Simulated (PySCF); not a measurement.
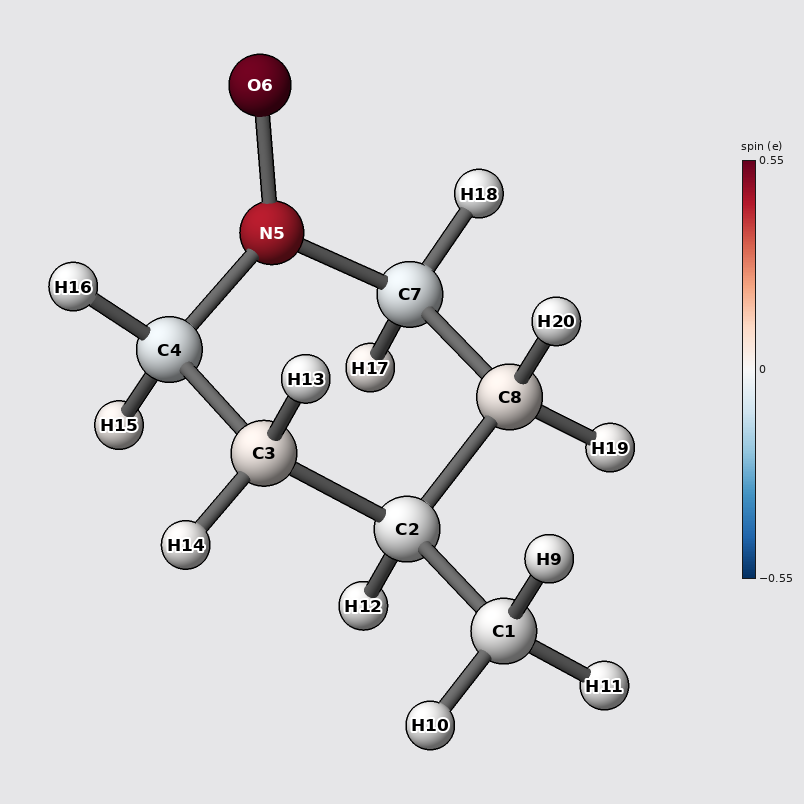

Atoms are coloured by their Mulliken spin populations. The species is neutral and a spin doublet. Computed geometry: GFN2-xTB optimisation. No frequency run is at hand to confirm it as a minimum. Method: UKS B3LYP, pcH-1 on C H N O, non-relativistic (PySCF 2.14.0).

Give the Mulliken spin populations atom by atom.

```json
{"atom": "C1", "value (e)": "0.00"}
{"atom": "C2", "value (e)": "0.00"}
{"atom": "C3", "value (e)": "0.03"}
{"atom": "C4", "value (e)": "−0.03"}
{"atom": "N5", "value (e)": "0.43"}
{"atom": "O6", "value (e)": "0.54"}
{"atom": "C7", "value (e)": "−0.03"}
{"atom": "C8", "value (e)": "0.03"}
{"atom": "H9", "value (e)": "0.00"}
{"atom": "H10", "value (e)": "0.00"}
{"atom": "H11", "value (e)": "0.00"}
{"atom": "H12", "value (e)": "0.00"}
{"atom": "H13", "value (e)": "0.00"}
{"atom": "H14", "value (e)": "0.00"}
{"atom": "H15", "value (e)": "0.02"}
{"atom": "H16", "value (e)": "0.00"}
{"atom": "H17", "value (e)": "0.02"}
{"atom": "H18", "value (e)": "0.00"}
{"atom": "H19", "value (e)": "0.00"}
{"atom": "H20", "value (e)": "0.00"}
```

Mulliken values depend strongly on the basis set.

Run time: the PySCF run behind this (20 atoms in its input) took 2.6 min of wall time on one thread of Arm Neoverse N1, with a peak memory of 1.1 GiB. The host was shared with other jobs, which can slow a run.
